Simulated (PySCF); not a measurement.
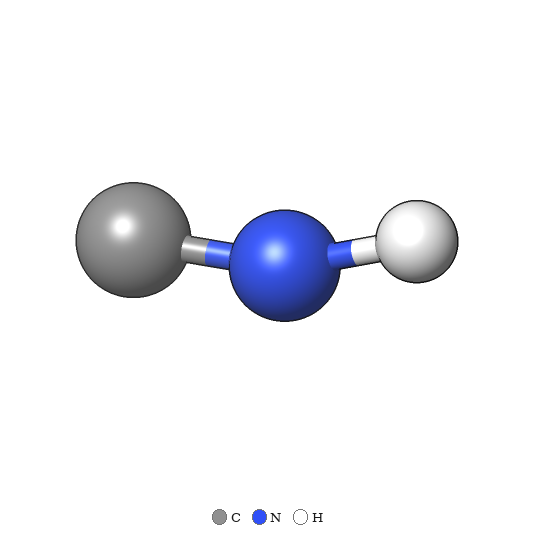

Geometry: a distorted geometry made from a computed GFN2-xTB structure, not a minimum. Level of theory: ωB97X-D/def2-SVPD, gas phase (PySCF 2.14.0). Excitations: vertical, linear response.

What is the lowest vertical singlet excitation?

Answer. 7.66 eV.

What is the mean static polarisability?

Answer. 17.8 bohr³.

Estimate the HOMO energy (Kohn–Sham orbital).

Answer. −11.08 eV.

What is the dipole moment?

Answer. 3.16 D.

Timing: the TDDFT wB97X-D/def2-SVPD run behind this (3 atoms in its input) needed 0.8 s (wall time) on one thread (processor not recorded).
